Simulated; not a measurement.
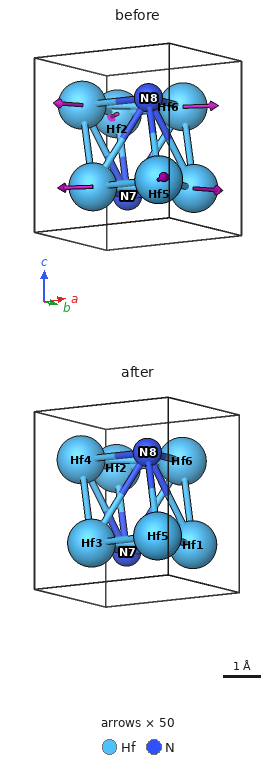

The structure of solid Hf₃N (built on the Ni3Sn (D0_19)_194 type) before (top) and after (bottom) a relaxation, at one scale. The purple arrows give the displacements (the part carried along by the change of the cell is left out), 50 times their true length.

The picture is a ball-and-stick view of the cell of the calculation, seen from a free direction.

Case: Ni3Sn (D0_19) type (P6_3/mmc, No. 194).

Computed with DFT PBE, scalar-relativistic, plane waves, PAW. (plane-wave cutoff 420 eV; k-point mesh 6 × 6 × 8; occupations gaussian; smearing width 0.1 eV; no spin polarisation; cell and atoms relaxed; force threshold 0.01 eV/Å; at most 80 steps)

Question: Summarise the run.

Answer: The largest moves relative to the cell, 0.021 Å, are those of Hf1, Hf2, Hf3, Hf4, Hf5 and Hf6. Hf2 goes along [−1 1 0]. N stays in place. Cell: a = b 5.803 → 5.745 Å (−1.0 %), c 4.839 → 4.927 Å (+1.8 %). Volume −0.2 %. Near-neighbour distances that change, for instance: Hf1–Hf3 2.972 → 2.906 Å, Hf1–N8 2.920 → 2.959 Å, Hf1–N7 2.902 → 2.872 Å, Hf1–Hf2 2.966 → 2.981 Å. The space group stays P6_3/mmc (No. 194). After 4 accepted moves (6 points after the start) the energy has fallen by 3.9 meV per atom. Largest force component: 0.36 eV/Å at the start, 0.00036 eV/Å at the end. Pressure: −0.34 GPa at the start and 0.00 GPa at the end. The line search rejected the trial step at point 1 of the run, counted from 0. At 1 point the geometry stayed and the basis and grid were re-selected for the new cell (energy shift of less than 0.05 meV per atom at most each time).

Run time: the PBE cell relaxation behind this (8 atoms in its input) took 2.2 min on one thread of Intel Xeon 6975P-C (Granite Rapids), with a peak memory of 0.7 GiB. Command: `dft run input.yaml --threads 1 --pin off --max-ram 2560MiB --backend cpu --events-out ev --progress --plain --runs-dir out`. The host was shared, so the time is rough. The program was a development build.
